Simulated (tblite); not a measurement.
Geometry relaxation of C7H8Cl2Si

System: C7H8Cl2Si.
Method: GFN2-xTB geometry optimisation, gas phase (tblite 0.8.0).

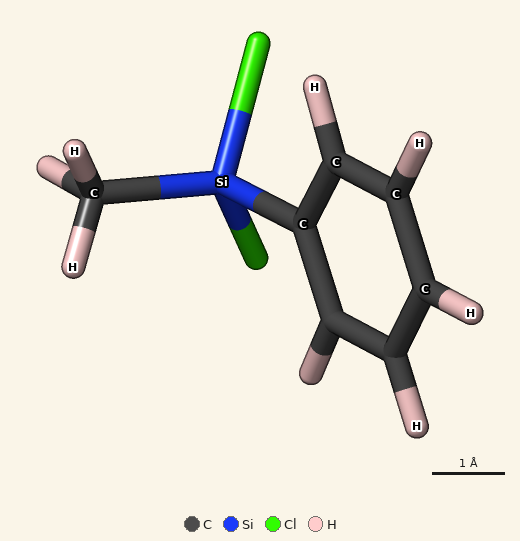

Figure 1. The starting structure (stick view, seen at a tilt).

## Results in brief

| quantity | value |
| --- | --- |
| outcome | converged |
| total energy | −815.2419 eV |
| hardware | 1 CPU thread, shared host |
| wall time | 1.3 s |
| peak memory | 0.18 GiB |

## Input
```
{"job": {"xc": "GFN2-xTB", "basis": "xTB", "kind": "relax"}, "charge": 0, "multiplicity": 1}
C     -2.802900    -0.923400     0.275100
Si    -1.810500     0.358700    -0.585900
Cl    -2.408200     2.238000    -0.077500
Cl    -2.009100     0.237400    -2.615800
C      0.026100     0.260200    -0.198500
C      0.584400     0.954600     0.882700
C      1.955400     0.870400     1.170400
C      2.793800     0.085900     0.389100
C      2.262000    -0.622800    -0.692100
C      0.888000    -0.535000    -0.980400
H     -3.876800    -0.828300     0.027500
H     -2.724500    -0.844700     1.365800
H     -2.504200    -1.930100     0.005300
H     -0.019500     1.581600     1.530000
H      2.363500     1.425500     2.019100
H      3.846200     0.016900     0.621000
H      2.906800    -1.231100    -1.309200
H      0.520800    -1.107300    -1.838300
```

The first line tells a small driver script what to run in tblite; the rest is the geometry in Å.

Run as:
```bash
OMP_NUM_THREADS=1 python <driver script> task.json out
```

## Output
```
step      E/eV     max force
  0    -815.11907    1.830
  1    -815.20543    0.541
  2    -815.22338    0.266
  3    -815.23232    0.242
  4    -815.23538    0.111
  5    -815.23695    0.106
  6    -815.23815    0.090
  7    -815.23900    0.084
  8    -815.23950    0.047
  9    -815.23980    0.044
 10    -815.23999    0.041
 11    -815.24017    0.045
 12    -815.24037    0.033
 13    -815.24037    0.033
 14    -815.24047    0.027
 15    -815.24062    0.021
 16    -815.24067    0.023
 17    -815.24079    0.018
 18    -815.24087    0.029
 19    -815.24096    0.028
 20    -815.24103    0.024
 21    -815.24111    0.021
 22    -815.24116    0.022
 23    -815.24121    0.020
 24    -815.24126    0.023
 25    -815.24131    0.021
 26    -815.24133    0.010
 27    -815.24134    0.010
 28    -815.24135    0.014
 29    -815.24138    0.024
 30    -815.24142    0.032
 31    -815.24146    0.031
 32    -815.24150    0.022
 33    -815.24152    0.016
 34    -815.24154    0.016
 35    -815.24156    0.016
 36    -815.24158    0.013
 37    -815.24159    0.009
 38    -815.24160    0.009
 39    -815.24161    0.008
 40    -815.24162    0.007
 41    -815.24163    0.007
 42    -815.24164    0.010
 43    -815.24165    0.012
 44    -815.24167    0.012
 45    -815.24168    0.011
 46    -815.24170    0.013
 47    -815.24172    0.011
 48    -815.24173    0.008
 49    -815.24175    0.010
 50    -815.24176    0.012
 51    -815.24177    0.012
 52    -815.24179    0.012
 53    -815.24180    0.008
 54    -815.24181    0.009
 55    -815.24182    0.011
 56    -815.24183    0.014
 57    -815.24184    0.012
 58    -815.24185    0.006
 59    -815.24185    0.006
 60    -815.24186    0.005
 61    -815.24186    0.005
 62    -815.24186    0.002
```

## Trajectory as extended XYZ (Å, eV, eV/Å), 12 frames, from step=0 to step=62
```
18
Properties=species:S:1:pos:R:3:forces:R:3 step=0 energy=-815.11907
C    -2.8029   -0.9234    0.2751   -1.3880  -0.8600   0.8260
Si   -1.8105    0.3587   -0.5859    0.7300   1.2020  -0.8750
Cl   -2.4082    2.2380   -0.0775   -0.1010  -0.0160   0.0690
Cl   -2.0091    0.2374   -2.6158   -0.0580  -0.0900   0.0840
C     0.0261    0.2602   -0.1985    0.8820  -0.2840   0.0130
C     0.5844    0.9546    0.8827    0.7970  -0.1460   0.0430
C     1.9554    0.8704    1.1704   -0.4540   0.0150  -0.0770
C     2.7938    0.0859    0.3891   -0.5040  -0.1400  -0.2820
C     2.2620   -0.6228   -0.6921   -0.8050   0.4520   0.3140
C     0.8880   -0.5350   -0.9804    0.7450  -0.0010   0.2270
H    -3.8768   -0.8283    0.0275    0.4730  -0.0790   0.1330
H    -2.7245   -0.8447    1.3658   -0.0020  -0.0010  -0.2820
H    -2.5042   -1.9301    0.0053    0.0360  -0.0640  -0.0350
H    -0.0195    1.5816    1.5300   -0.0670  -0.1450  -0.2380
H     2.3635    1.4255    2.0191   -0.1820  -0.2080  -0.3310
H     3.8462    0.0169    0.6210   -0.0110   0.0100  -0.0330
H     2.9068   -1.2311   -1.3092   -0.0620   0.0080   0.0190
H     0.5208   -1.1073   -1.8383   -0.0280   0.3460   0.4240
18
Properties=species:S:1:pos:R:3:forces:R:3 step=5 energy=-815.23695
C    -2.8230   -0.9335    0.2839   -0.0180   0.0050  -0.0020
Si   -1.7813    0.3899   -0.6058   -0.0430   0.0160   0.0000
Cl   -2.4189    2.2454   -0.0692   -0.0340  -0.0080   0.0320
Cl   -2.0148    0.2286   -2.6199   -0.0180  -0.0450   0.0080
C     0.0583    0.2542   -0.1958   -0.0150   0.0150  -0.0240
C     0.6048    0.9483    0.8821   -0.0060   0.0000   0.0060
C     1.9531    0.8659    1.1690    0.0150  -0.0050   0.0280
C     2.7827    0.0834    0.3867    0.0130  -0.0050   0.0110
C     2.2567   -0.6156   -0.6845    0.0040  -0.0180   0.0040
C     0.9081   -0.5333   -0.9709   -0.0150   0.0080   0.0030
H    -3.8781   -0.8357    0.0337    0.0620  -0.0160   0.0220
H    -2.7280   -0.8462    1.3642   -0.0110   0.0020  -0.0690
H    -2.5065   -1.9361    0.0052   -0.0220   0.0540   0.0060
H    -0.0241    1.5665    1.5053   -0.0630  -0.0070  -0.0510
H     2.3562    1.4161    2.0047    0.0340   0.0180   0.0440
H     3.8337    0.0179    0.6137    0.1060   0.0000   0.0030
H     2.8972   -1.2250   -1.3015    0.0580  -0.0460  -0.0290
H     0.5150   -1.0844   -1.8126   -0.0470   0.0320   0.0080
18
Properties=species:S:1:pos:R:3:forces:R:3 step=11 energy=-815.24017
C    -2.8230   -0.9303    0.2811    0.0080   0.0140  -0.0080
Si   -1.7832    0.3956   -0.6074    0.0190  -0.0290   0.0290
Cl   -2.4297    2.2441   -0.0601   -0.0240  -0.0020   0.0140
Cl   -2.0209    0.2161   -2.6183   -0.0160  -0.0210  -0.0060
C     0.0606    0.2581   -0.1983   -0.0080   0.0100  -0.0050
C     0.6071    0.9482    0.8825   -0.0010  -0.0010  -0.0120
C     1.9565    0.8635    1.1732   -0.0080   0.0010  -0.0010
C     2.7882    0.0810    0.3893   -0.0120  -0.0010  -0.0010
C     2.2602   -0.6192   -0.6827   -0.0060   0.0040   0.0040
C     0.9103   -0.5323   -0.9704   -0.0030   0.0070   0.0020
H    -3.8775   -0.8368    0.0342    0.0100   0.0070  -0.0040
H    -2.7284   -0.8434    1.3599    0.0010   0.0030  -0.0130
H    -2.5069   -1.9317    0.0023    0.0020   0.0190  -0.0040
H    -0.0355    1.5652    1.4940    0.0300   0.0020   0.0000
H     2.3609    1.4154    2.0094    0.0030  -0.0130   0.0020
H     3.8440    0.0190    0.6115   -0.0200   0.0010  -0.0030
H     2.9026   -1.2294   -1.3007    0.0010  -0.0060   0.0100
H     0.5059   -1.0768   -1.8112    0.0210   0.0040  -0.0040
18
Properties=species:S:1:pos:R:3:forces:R:3 step=16 energy=-815.24067
C    -2.8224   -0.9289    0.2804    0.0040   0.0010   0.0000
Si   -1.7823    0.3947   -0.6060   -0.0010   0.0170  -0.0150
Cl   -2.4339    2.2422   -0.0575   -0.0140  -0.0120   0.0070
Cl   -2.0238    0.2118   -2.6175   -0.0100  -0.0150   0.0090
C     0.0607    0.2594   -0.1994    0.0060   0.0060   0.0010
C     0.6075    0.9487    0.8816   -0.0010   0.0060  -0.0010
C     1.9562    0.8634    1.1733    0.0080  -0.0010   0.0010
C     2.7872    0.0809    0.3895    0.0010  -0.0050  -0.0050
C     2.2597   -0.6193   -0.6825    0.0070   0.0030   0.0060
C     0.9103   -0.5314   -0.9707    0.0030  -0.0010  -0.0090
H    -3.8762   -0.8354    0.0332   -0.0100   0.0100  -0.0100
H    -2.7282   -0.8426    1.3585    0.0020   0.0030   0.0150
H    -2.5063   -1.9293    0.0012    0.0080  -0.0100  -0.0080
H    -0.0327    1.5662    1.4937    0.0040   0.0120   0.0070
H     2.3616    1.4133    2.0102   -0.0030  -0.0080   0.0010
H     3.8426    0.0190    0.6112   -0.0030  -0.0030   0.0030
H     2.9029   -1.2306   -1.2988   -0.0050  -0.0030   0.0070
H     0.5082   -1.0758   -1.8122    0.0050  -0.0010  -0.0110
18
Properties=species:S:1:pos:R:3:forces:R:3 step=22 energy=-815.24116
C    -2.8207   -0.9279    0.2804    0.0060   0.0070  -0.0060
Si   -1.7817    0.3967   -0.6067   -0.0040  -0.0010   0.0020
Cl   -2.4454    2.2375   -0.0515   -0.0030  -0.0030  -0.0030
Cl   -2.0319    0.2008   -2.6156   -0.0030  -0.0010   0.0040
C     0.0623    0.2645   -0.2025   -0.0010   0.0030  -0.0070
C     0.6087    0.9522    0.8802    0.0100   0.0000  -0.0050
C     1.9570    0.8630    1.1733    0.0030  -0.0040  -0.0010
C     2.7877    0.0796    0.3900    0.0010  -0.0020   0.0080
C     2.2599   -0.6195   -0.6822    0.0030  -0.0020  -0.0010
C     0.9112   -0.5287   -0.9735    0.0070   0.0100   0.0080
H    -3.8739   -0.8304    0.0295    0.0040  -0.0080   0.0060
H    -2.7282   -0.8421    1.3591   -0.0020  -0.0050  -0.0060
H    -2.5043   -1.9280   -0.0013   -0.0060   0.0010   0.0060
H    -0.0279    1.5720    1.4949   -0.0040  -0.0080  -0.0190
H     2.3614    1.4089    2.0130    0.0040   0.0020   0.0030
H     3.8427    0.0162    0.6136   -0.0070  -0.0070   0.0010
H     2.9021   -1.2346   -1.2956    0.0000   0.0000   0.0000
H     0.5123   -1.0737   -1.8168   -0.0080   0.0170   0.0120
18
Properties=species:S:1:pos:R:3:forces:R:3 step=28 energy=-815.24135
C    -2.8196   -0.9276    0.2800    0.0010  -0.0020   0.0010
Si   -1.7814    0.3978   -0.6069   -0.0020  -0.0110   0.0090
Cl   -2.4515    2.2353   -0.0502    0.0000   0.0040  -0.0040
Cl   -2.0364    0.1962   -2.6141    0.0000   0.0040  -0.0050
C     0.0637    0.2683   -0.2047   -0.0010   0.0000  -0.0020
C     0.6108    0.9543    0.8783   -0.0010   0.0040   0.0020
C     1.9583    0.8625    1.1739   -0.0010   0.0000  -0.0010
C     2.7885    0.0776    0.3917   -0.0010   0.0000   0.0030
C     2.2607   -0.6198   -0.6817   -0.0020  -0.0010  -0.0030
C     0.9127   -0.5255   -0.9743   -0.0030   0.0010  -0.0020
H    -3.8728   -0.8303    0.0293    0.0040  -0.0030   0.0030
H    -2.7281   -0.8429    1.3589    0.0020  -0.0010  -0.0020
H    -2.5044   -1.9280   -0.0013    0.0010   0.0010   0.0020
H    -0.0279    1.5736    1.4905    0.0010   0.0080   0.0020
H     2.3624    1.4073    2.0145    0.0030   0.0010   0.0010
H     3.8430    0.0120    0.6161   -0.0010  -0.0080   0.0060
H     2.9019   -1.2363   -1.2946    0.0010   0.0010  -0.0010
H     0.5114   -1.0685   -1.8171    0.0010   0.0000  -0.0080
18
Properties=species:S:1:pos:R:3:forces:R:3 step=33 energy=-815.24152
C    -2.8180   -0.9298    0.2813    0.0000  -0.0030   0.0040
Si   -1.7811    0.3963   -0.6057   -0.0110   0.0080  -0.0090
Cl   -2.4561    2.2340   -0.0538    0.0030   0.0010   0.0020
Cl   -2.0400    0.1957   -2.6131    0.0040  -0.0010  -0.0020
C     0.0649    0.2726   -0.2065   -0.0070   0.0010  -0.0010
C     0.6120    0.9593    0.8765   -0.0020  -0.0030  -0.0050
C     1.9588    0.8632    1.1742   -0.0010  -0.0030   0.0000
C     2.7871    0.0739    0.3943   -0.0010  -0.0050   0.0020
C     2.2600   -0.6194   -0.6821    0.0010  -0.0010   0.0030
C     0.9128   -0.5213   -0.9774    0.0000   0.0030   0.0020
H    -3.8715   -0.8336    0.0317    0.0000   0.0030  -0.0020
H    -2.7263   -0.8447    1.3598    0.0050  -0.0020   0.0060
H    -2.5034   -1.9303   -0.0001    0.0070  -0.0030   0.0010
H    -0.0262    1.5816    1.4866    0.0060  -0.0010  -0.0010
H     2.3648    1.4060    2.0154   -0.0060   0.0020  -0.0020
H     3.8401    0.0004    0.6236    0.0000   0.0000   0.0010
H     2.9018   -1.2366   -1.2936   -0.0030  -0.0010  -0.0040
H     0.5115   -1.0610   -1.8227    0.0040   0.0040   0.0050
18
Properties=species:S:1:pos:R:3:forces:R:3 step=39 energy=-815.24161
C    -2.8165   -0.9311    0.2826    0.0050   0.0050  -0.0030
Si   -1.7826    0.3971   -0.6067   -0.0040  -0.0020   0.0040
Cl   -2.4577    2.2346   -0.0546    0.0000   0.0000   0.0010
Cl   -2.0405    0.1952   -2.6140    0.0010  -0.0010   0.0000
C     0.0639    0.2749   -0.2080    0.0000   0.0000  -0.0030
C     0.6119    0.9611    0.8747    0.0010   0.0000   0.0020
C     1.9582    0.8623    1.1740    0.0000  -0.0010   0.0000
C     2.7864    0.0709    0.3963    0.0000   0.0010   0.0010
C     2.2593   -0.6196   -0.6817   -0.0010  -0.0020  -0.0010
C     0.9125   -0.5186   -0.9783    0.0010  -0.0020   0.0000
H    -3.8703   -0.8353    0.0332    0.0060  -0.0040   0.0040
H    -2.7238   -0.8465    1.3615    0.0030   0.0020  -0.0060
H    -2.5004   -1.9313    0.0010    0.0020   0.0060   0.0000
H    -0.0239    1.5857    1.4846   -0.0050   0.0010   0.0000
H     2.3634    1.4058    2.0149   -0.0010   0.0010   0.0040
H     3.8388   -0.0053    0.6279   -0.0030   0.0000   0.0000
H     2.9001   -1.2368   -1.2943   -0.0020  -0.0020  -0.0010
H     0.5126   -1.0568   -1.8249   -0.0040  -0.0020  -0.0030
18
Properties=species:S:1:pos:R:3:forces:R:3 step=45 energy=-815.24168
C    -2.8121   -0.9305    0.2832   -0.0020  -0.0040   0.0030
Si   -1.7834    0.3994   -0.6078    0.0080  -0.0020   0.0000
Cl   -2.4590    2.2355   -0.0541   -0.0030   0.0060   0.0000
Cl   -2.0399    0.1941   -2.6145   -0.0040   0.0020  -0.0050
C     0.0632    0.2772   -0.2100    0.0010   0.0000   0.0020
C     0.6109    0.9625    0.8734   -0.0020   0.0000  -0.0020
C     1.9566    0.8614    1.1749   -0.0030  -0.0010  -0.0030
C     2.7843    0.0682    0.3981   -0.0030   0.0000  -0.0010
C     2.2575   -0.6210   -0.6814   -0.0030   0.0040   0.0010
C     0.9113   -0.5175   -0.9799   -0.0020   0.0030   0.0000
H    -3.8668   -0.8392    0.0371   -0.0030   0.0020  -0.0030
H    -2.7176   -0.8459    1.3616    0.0070   0.0030   0.0040
H    -2.4936   -1.9294    0.0008    0.0060  -0.0030  -0.0010
H    -0.0250    1.5888    1.4818   -0.0010  -0.0040  -0.0020
H     2.3604    1.4055    2.0166    0.0030  -0.0090  -0.0060
H     3.8360   -0.0102    0.6315   -0.0020   0.0000  -0.0020
H     2.8971   -1.2387   -1.2951    0.0020   0.0020   0.0100
H     0.5115   -1.0540   -1.8279    0.0000   0.0010   0.0050
18
Properties=species:S:1:pos:R:3:forces:R:3 step=50 energy=-815.24176
C    -2.8075   -0.9307    0.2843    0.0050   0.0020  -0.0020
Si   -1.7838    0.4015   -0.6091   -0.0050   0.0070  -0.0080
Cl   -2.4613    2.2373   -0.0545    0.0000  -0.0040  -0.0050
Cl   -2.0409    0.1942   -2.6160   -0.0050   0.0050   0.0020
C     0.0623    0.2798   -0.2121   -0.0030   0.0030  -0.0020
C     0.6094    0.9643    0.8718   -0.0020   0.0000   0.0010
C     1.9543    0.8605    1.1751    0.0000   0.0000   0.0020
C     2.7812    0.0657    0.3996    0.0020   0.0010  -0.0010
C     2.2552   -0.6216   -0.6811    0.0020  -0.0020   0.0000
C     0.9098   -0.5156   -0.9815   -0.0010  -0.0010  -0.0010
H    -3.8632   -0.8428    0.0406    0.0040  -0.0020   0.0030
H    -2.7088   -0.8446    1.3623   -0.0010  -0.0040  -0.0010
H    -2.4849   -1.9282    0.0006   -0.0030  -0.0010   0.0050
H    -0.0269    1.5912    1.4787    0.0000   0.0010   0.0050
H     2.3589    1.4022    2.0174    0.0010   0.0010   0.0040
H     3.8322   -0.0156    0.6347    0.0050   0.0010   0.0010
H     2.8954   -1.2404   -1.2925    0.0030  -0.0040  -0.0010
H     0.5098   -1.0510   -1.8299   -0.0010  -0.0030  -0.0010
18
Properties=species:S:1:pos:R:3:forces:R:3 step=56 energy=-815.24183
C    -2.8017   -0.9306    0.2849    0.0000   0.0000   0.0000
Si   -1.7847    0.4049   -0.6127   -0.0030  -0.0100   0.0090
Cl   -2.4645    2.2389   -0.0574   -0.0020   0.0020  -0.0030
Cl   -2.0451    0.1973   -2.6185   -0.0040   0.0030  -0.0030
C     0.0613    0.2831   -0.2149    0.0030  -0.0020   0.0000
C     0.6078    0.9657    0.8707    0.0060   0.0000   0.0010
C     1.9523    0.8594    1.1759    0.0020  -0.0030  -0.0030
C     2.7791    0.0640    0.4007    0.0020  -0.0010   0.0030
C     2.2534   -0.6229   -0.6806    0.0010   0.0000   0.0010
C     0.9084   -0.5144   -0.9829    0.0050   0.0000   0.0020
H    -3.8584   -0.8465    0.0447    0.0020   0.0000   0.0000
H    -2.7006   -0.8441    1.3628    0.0020   0.0030  -0.0040
H    -2.4775   -1.9278    0.0021    0.0010   0.0040  -0.0020
H    -0.0282    1.5927    1.4782    0.0000  -0.0010  -0.0010
H     2.3574    1.3991    2.0195   -0.0050   0.0000  -0.0010
H     3.8298   -0.0193    0.6373   -0.0030   0.0020  -0.0010
H     2.8942   -1.2434   -1.2902   -0.0070   0.0020   0.0010
H     0.5083   -1.0500   -1.8312    0.0010   0.0010   0.0010
18
Properties=species:S:1:pos:R:3:forces:R:3 step=62 energy=-815.24186
C    -2.7992   -0.9307    0.2852    0.0000   0.0000   0.0000
Si   -1.7851    0.4054   -0.6135    0.0020   0.0010  -0.0010
Cl   -2.4665    2.2394   -0.0597   -0.0010   0.0010   0.0000
Cl   -2.0482    0.1997   -2.6194   -0.0010   0.0000   0.0000
C     0.0611    0.2842   -0.2159    0.0000  -0.0010   0.0010
C     0.6076    0.9661    0.8701   -0.0010  -0.0010   0.0000
C     1.9517    0.8587    1.1762   -0.0010   0.0000   0.0010
C     2.7786    0.0628    0.4015    0.0000   0.0010   0.0000
C     2.2527   -0.6234   -0.6800    0.0000   0.0000   0.0000
C     0.9082   -0.5138   -0.9832    0.0000  -0.0010   0.0000
H    -3.8563   -0.8483    0.0465   -0.0010   0.0000   0.0000
H    -2.6964   -0.8430    1.3628    0.0000   0.0000   0.0010
H    -2.4736   -1.9273    0.0023    0.0000   0.0000   0.0000
H    -0.0284    1.5931    1.4776    0.0000   0.0000  -0.0010
H     2.3556    1.3980    2.0205    0.0010   0.0000   0.0000
H     3.8290   -0.0206    0.6386    0.0010  -0.0010   0.0000
H     2.8924   -1.2449   -1.2896    0.0010   0.0000   0.0000
H     0.5081   -1.0493   -1.8316    0.0010   0.0010   0.0000
```

Hardware: one thread of Intel Xeon Platinum 8488C. The machine was shared with other jobs.
